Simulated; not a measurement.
Band-structure calculation, with input and output: Si

Si (2 atoms in the cell), computed with DFT r2SCAN, scalar-relativistic, plane waves, PAW, no spin polarisation.

The structure was made by a generator, so it may or may not be a known phase. Figures and captions count atoms from 1; the log counts them from 0 in places.

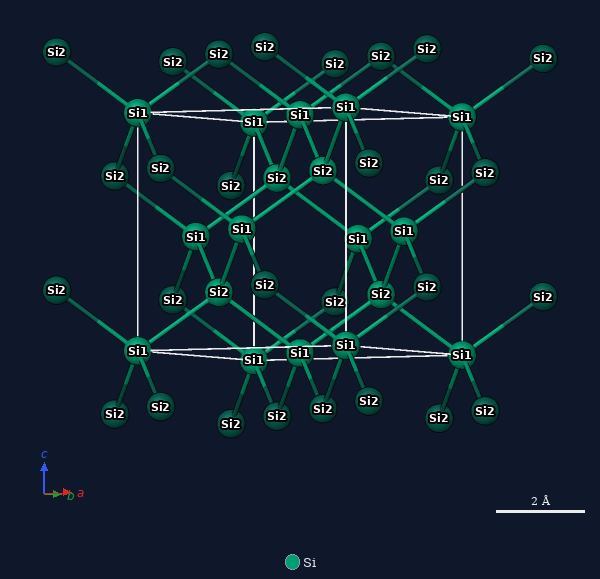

Fig. 1: The input geometry (ball-and-stick view of the cell 4 times as large as that of the calculation, set on its symmetry axes, seen at an oblique angle; neighbours outside the cell are drawn fainter; atoms are numbered from 1 in the order of the input). Near neighbours in the crystal (not all of them lie inside the picture): Si has 4 Si at 2.37 Å.

### The input
```yaml
crystal:
  lattice:
    - [0.0, 2.7347848946, 2.7347848946]
    - [2.7347848946, 0.0, 2.7347848946]
    - [2.7347848946, 2.7347848946, 0.0]
  atoms:
    - { symbol: Si, position: [0.0, 0.0, 0.0] }
    - { symbol: Si, position: [0.25, 0.25, 0.25] }
basis:
  ecutwfc: 500
kpoints:
  mp_grid: { grid: [8, 8, 8] }
  band_path:
    path:
      - [[0.0, 0.0, 0.0], [0.5, 0.0, 0.5], [0.625, 0.25, 0.625]]
      - [[0.375, 0.375, 0.75], [0.0, 0.0, 0.0], [0.5, 0.5, 0.5], [0.5, 0.25, 0.75], [0.5, 0.0, 0.5]]
    npoints: 14
hamiltonian:
  xc: r2scan
scf:
  occupations: { method: gaussian, width: 0.02 }
  n_extra_bands: 6
output:
  forces: true
  stress: true
  eigenvalues: true
  populations: true
  dos: { projected: true, de: 0.02, nscf_kmesh: { grid: [12, 12, 12] } }
  bader: true
  write_density: true
  write_potential: true
  elf: true
  volumetric_format: npy
```

Launched with:
```bash
dft run input.yaml --threads 1 --pin off --max-ram 2560MiB --backend cpu --events-out ev --progress --plain --runs-dir out
```

### Log
```
scf.n_extra_bands = 6 over 4 filled bands (N_el = 8.0): the run solves 10 bands
Engine: dft, aarch64-unknown-linux-gnu
Pseudopotentials: kind: paw
Pseudopotential: Si, paw, valence charge 4, recommended cutoff 500 eV (meta_gga), Si.paw
Functional definition: r2SCAN
  parameter k0 = 0.174
  parameter k1 = 0.065
  parameter a1 = 4.9479
  exchange = r2scan_x(k0 = k0, k1 = k1, a1 = a1)
  correlation = r2scan_c
Crystal: 2 atoms, lattice volume = 40.907 Å³
Basis set: ecut = 500 eV, 1037 PW (Γ), exchange–correlation on 120×120×120 points (64 copies of the dense FFT grid, shifted against one another)
Bands: 10, of which v1, the nominal top of the filled ones, is band 4 counted from 1 (3 counted from 0)
Symmetry: 48 space group operations
Space group: Fd-3m (ITA 227), of the structure as read, at distance tolerance 3.4e-5 Å
k-points: 29 of 512
Non-local potential: Si, projectors of the file, l = 0: 2, l = 1: 2, l = 2: 2
PAW form: soft (Blöchl's): semilocal exchange-correlation on the pseudo side does not see the compensation charge
PAW frozen core: Si, regenerated for the run's functional (the file was generated under x = pbe(κ = 0.804, μ = 0.2195149727645171), c = pbe(β = 0.06672455060314922))
PAW one-centre angular grid: Si, 302 points (default); XC on 160 Gauss nodes
Initial density: superposition of atomic densities (neutral atoms: chi_scale 0, normalization atom), corrected by the library's trained network
Initial wavefunctions: pseudopotential atomic-orbital guess
Functional: x = r2scan, c = r2scan; τ floored in thin density (d = 2e-4 eV/Å³)
SCF iter   1: F=—  HF=-1278.113490 eV  |F-HF|=—  |Δ(HF+E_count)|=         —  Δρ=3.10e-3  dr2=3.29e-3  dr2_τ=1.16e-2  ethr=1.77e-3  ⟨swp⟩=6.2  Hψ=2406  notcnv=0  defer=1
preconditioner: auto → none  [insulator: Δε(μ)=0.800 eV  Ē_g=11.627 eV  σ=0.020 eV  W_gap=1.00  n_scr=8 (ndim 8)  ℏωp=16.4 eV  f_vac=0.000  D(μ)=0.00/eV (n_scr^D=0)  ε∞_Penn≈3.0]
SCF iter   2: F=—  HF=-1278.127799 eV  |F-HF|=—  |Δ(HF+E_count)|=   1.43e-2  Δρ=1.80e-3  dr2=9.25e-4  dr2_τ=4.78e-6  ethr=4.11e-5  ⟨swp⟩=2.0  Hψ=762  notcnv=0  defer=50
SCF iter   3: F=—  HF=-1278.127748 eV  |F-HF|=—  |Δ(HF+E_count)|=   5.16e-5  Δρ=1.74e-4  dr2=6.78e-6  dr2_τ=4.92e-7  ethr=1.16e-5  ⟨swp⟩=2.0  Hψ=307  notcnv=0  defer=50
SCF iter   4: F=—  HF=-1278.127754 eV  |F-HF|=—  |Δ(HF+E_count)|=   6.15e-6  Δρ=4.08e-5  dr2=2.32e-7  dr2_τ=4.73e-9  ethr=8.47e-8  ⟨swp⟩=2.4  Hψ=357  notcnv=0  defer=50
iter 5 did not close the SCF: its close was put off for the readings that it lacked (scf_convergence_deferred on its scf_iter line)
SCF iter   5: F=-1278.127754 eV  HF=-1278.127754 eV  |F-HF|=6.11e-9  |Δ(HF+E_count)|=   6.00e-7  Δρ=6.41e-6  dr2=8.65e-9  dr2_τ=5.13e-11  ethr=2.89e-9  ⟨swp⟩=2.0  Hψ=356  notcnv=0  defer=50
SCF iter   6: F=-1278.127754 eV  HF=-1278.127754 eV  |F-HF|=9.09e-11  |Δ(HF+E_count)|=   6.91e-9  Δρ=8.40e-7  dr2=1.49e-10  dr2_τ=6.61e-13  ethr=1.08e-10  ⟨swp⟩=9.8  Hψ=1764  notcnv=0
SCF 1 converged in 6 iterations: F = -1278.127754 eV  dr2 = 1.49e-10
  greatest PAW one-centre occupation: 0.642 electrons in one spin orbital (limit 2), on the Si atom at site 1 (counted from 0), in its partial waves of l = 0
```

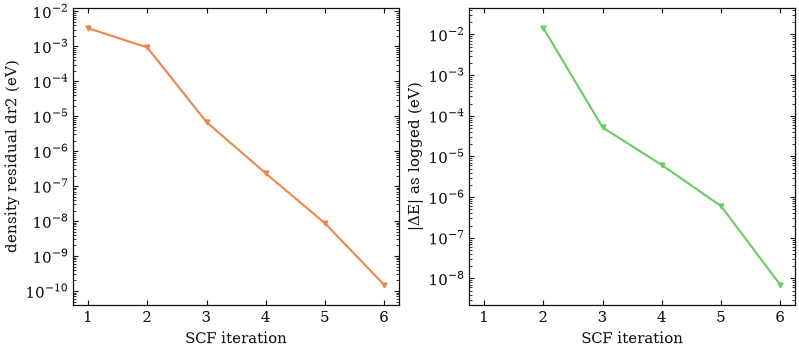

Fig. 2: Convergence of the self-consistent field: density residual dr2 and size of the energy change against the SCF iteration. The residual falls at every step.

```
NSCF: frozen V_eff on 86 k-points
NSCF: frozen V_eff on 72 k-points
SCF converged after 6 iterations
Free energy (F): -1278.127754 eV
Harris-Foulkes:  -1278.127754 eV  (|F-HF|=9.09e-11)
Internal energy: -1278.127754 eV  (E = F + TS)
E sigma→0 (E₀):  -1278.127754 eV
Fermi energy:    6.347391 eV
--- Per-component energies (eV) ---
  E_band       = 5.594341
  E_kinetic    = 80.350348
  E_local      = -54.617296  (includes V_loc(G=0)·N_el)
  E_nonlocal   = 49.803364
  E_hartree    = 15.155726
  E_xc         = -102.795718
  E_vxc        = -99.194212  (∫ρ·V_xc dr)
  E_paw        = -1038.963582  (= ΣΔE_a)
  E_vpaw       = -4.942412  (= ΣTr[D̂ρ^β])
  E_aug_tail   = 0.000008  (compensation charges beyond the density's cutoff)
  E_vtau       = 3.883079  (kinetic-family band-sum trace: ∫τ·v_τ [+ j·A + Jᵃ·Aᵃ] dr)
  E_ewald      = -226.907739
  E_core_change = -0.152866  (= ΣΔE_core)
  E_smearing   = -0.000000  (= −TS)
  E_closure    = 0.000000  (closes the sum)
  Σ components = -1278.127754   (vs F -1278.127754, Δ=0.00e0)
--- Forces (eV/Å), atoms counted from 1 ---
  atom   1  Si    -0.00000000    -0.00000000    -0.00000000
  atom   2  Si     0.00000000    -0.00000000    -0.00000000
  max |Σ_I F_I| component: 4.86e-17 eV/Å
--- Stress (GPa, compression-positive) ---
       -1.306186      -0.000000       0.000000
        0.000000      -1.306186      -0.000000
       -0.000000      -0.000000      -1.306186
  P = ⅓ Tr σ = -1.3062 GPa (-13.062 kbar)
--- Band table (eV; the first three rows and the last of 29) ---
  k-point 0: bands = ["-6.4532", "5.9314", "5.9314", "5.9314", "8.6645", "8.6645", "8.6645", "9.6485", "14.0221", "14.0221"]
  k-point 1: bands = ["-6.2421", "4.2996", "5.6315", "5.6315", "8.6605", "9.1060", "9.1060", "10.9975", "13.5536", "13.5536"]
  k-point 2: bands = ["-5.6269", "1.8954", "5.1387", "5.1387", "8.2102", "9.6572", "9.6572", "13.2944", "13.5282", "13.5282"]
  k-point 28: bands = ["-2.0009", "-2.0009", "1.9913", "1.9913", "10.5192", "10.5192", "11.2669", "11.2669", "17.0658", "17.0658"]
--- Löwdin populations: 2 sites ---
  site symbol       q [e]
     0     Si      3.9609
     1     Si      3.9609
  spilling = 0.009781 (of n_electrons = 8.000000)
--- Bader charges: 2 sites ---
  site symbol  charge [e]  shift [e]
     0     Si      0.0000     0.0000
     1     Si      0.0000     0.0000
  estimated error of the sums over rays = 1.1e-4 e
```

### File bader_charges.tsv
```
# site	symbol	x_ang	y_ang	z_ang	partial_charge_e	electrons	volume_ang3	relative_density_drop	shared_charge_e	partial_wave_shift_e
# quadrature_error_electrons = 1.1e-4
0	Si	0.0000	0.0000	0.0000	0.00005	13.99995	20.45	-	0.00005	0.00001
1	Si	1.3674	1.3674	1.3674	-0.00005	14.00005	20.45	-	-0.00005	0.00001
```

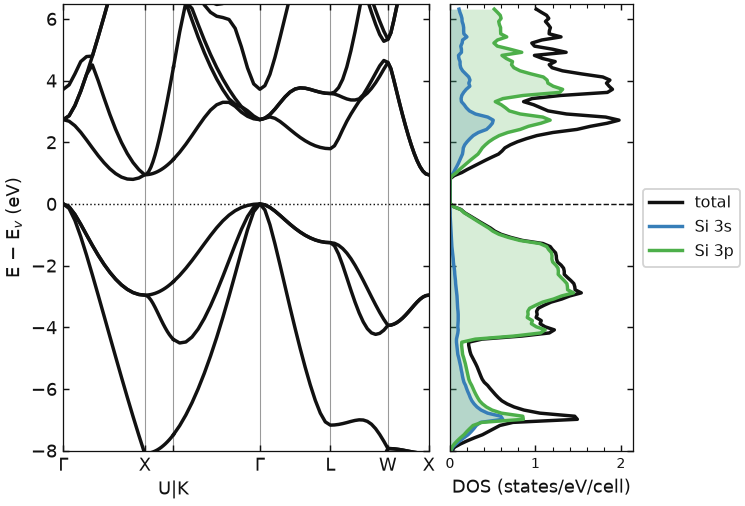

Fig. 3: Band structure along Γ–X–U|K–Γ–L–W–X and density of states (projected on Löwdin-orthogonalised atomic shells), with energies from the valence-band top. There is a gap of 0.80 eV on this path, indirect, from Γ to between Γ and X.

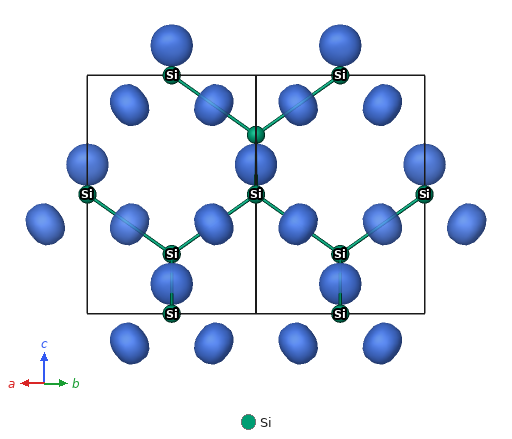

Fig. 4: Isosurface of the ELF at 0.9 (blue), seen along [110]. Only the valence region is drawn (cores and ρ < 0.01 e/Å³ removed). Sticks mark near contacts. The outline is the cell set on symmetry axes. Profiles from the grid: Si–Si (2.37 Å): the ELF peaks at about 0.95 between the atoms (a covalent bond). The fields are those of the smooth PAW valence density.

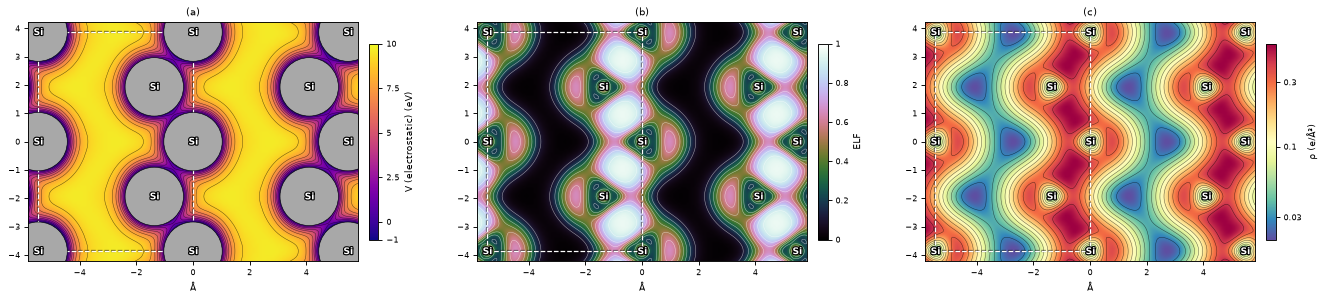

Fig. 5: (a) electrostatic potential (local pseudopotential plus Hartree) felt by an electron; (b) ELF; (c) valence pseudo-density on the (011) plane of the conventional cell. Grey discs, where drawn, cover atomic cores. The section cuts through Si sites. Away from the nuclei the density in this plane falls to 0.02 e/Å³ at its lowest. Outside the cores the potential energy rises away from the atoms and is highest about 2.4 Å from the nearest atoms; outside the discs it spans about 10 eV, and its zero is arbitrary.

### Results in brief

| quantity | value |
| --- | --- |
| outcome | converged |
| space group (tolerance 0.01 Å) | Fd-3m (227) |
| electrons treated | 8 |
| free energy | −1278.1278 eV |
| Fermi energy | 6.347 eV |
| gap on the k-point mesh | 0.83 eV |
| gap on the band path | 0.80 eV |
| pressure | −1.31 GPa |
| largest force (length of the vector) | under 0.001 eV/Å |
| hardware | 1 thread of Arm Neoverse V2, 24 GiB of memory available, shared host |
| wall time | 25 s |
| peak memory | 0.4 GiB |
